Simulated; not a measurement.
# Amorphous germanium: ring sizes

Amorphous germanium at 5.23 g/cm³. 61 atoms were held at 3500 K as a melt, then quenched to 300 K at 6 K/ps, with Tersoff's potential (1989), then annealed at 1300 K for 20 ps; the structure is a snapshot at 300 K. The density was set from the start.

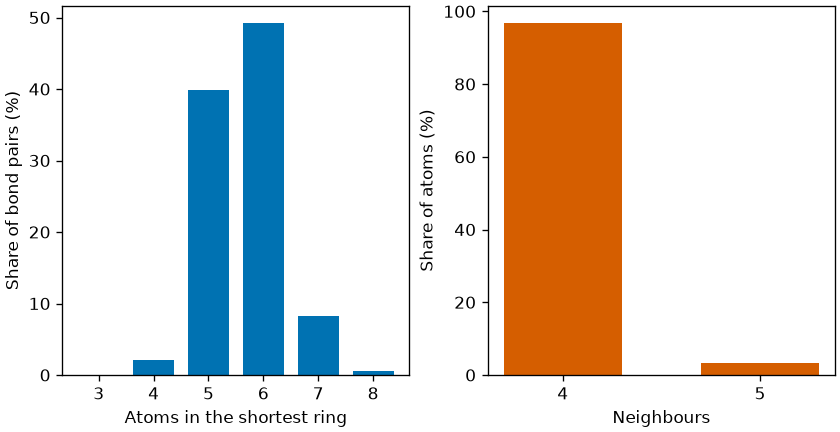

For every two bonds that meet at an atom, the left panel takes the smallest closed loop of bonds that runs through both. In crystalline silicon, germanium and diamond this is always a ring of six. Here 49 % of the pairs close in six atoms, 40 % in five and 8 % in seven. 97 % of the atoms have four neighbours and 3 % five. Odd rings can't occur in a diamond lattice, so they measure how far the network is from a crystal.

Values given without a source come from calculations.

The run (SCF, PBE, Ge, 61 atoms, k-mesh 1×1×1, cutoff 420 eV) took 15 s on 4 threads of AMD EPYC 9R14 (Zen 4), shared host.
